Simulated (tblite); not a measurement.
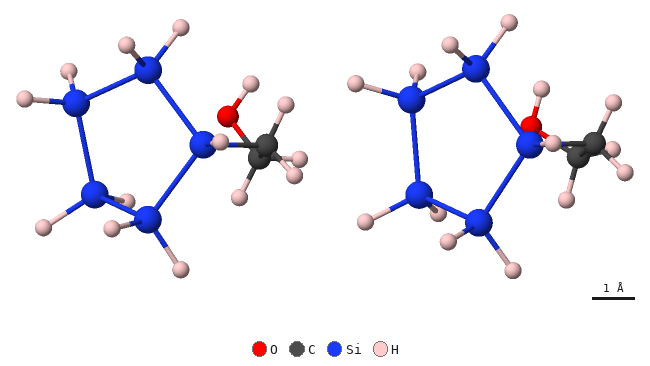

Two geometries of C$_{2}$H$_{14}$OSi$_{5}$, drawn at one scale. One is the start of a relaxation, the other its converged end. A ball-and-stick model, seen face on.

All numbers below come from GFN2-xTB geometry optimisation, gas phase (tblite 0.8.0). 

### Which of the two is the end point?

The right one is the relaxed one. Over 113 geometry steps the energy falls by 38.0 kJ/mol. The largest move after the best rigid fit is that of an H atom, 0.89 Å. By element the largest moves are H 0.89 Å, O 0.67 Å, Si 0.36 Å, C 0.20 Å. Near-neighbour distances that change, for instance: C–Si 1.868 → 1.922 Å, Si–Si 2.298 → 2.341 Å, H–Si 1.500 → 1.476 Å, C–C 1.540 → 1.518 Å. Bond angles that change, for instance: C–C–Si 117.0° → 109.2°, H–Si–H 109.6° → 103.1°, Si–Si–H 110.3° → 116.7°. Among other motions, torsion angles change about Si–Si by about 20°.

Run time: a run of the GFN2-xTB geometry optimisation behind this (22 atoms in its input) took 2.7 s on one thread of Intel Xeon, with a peak memory of 0.18 GiB. The host was shared, so the time is rough.
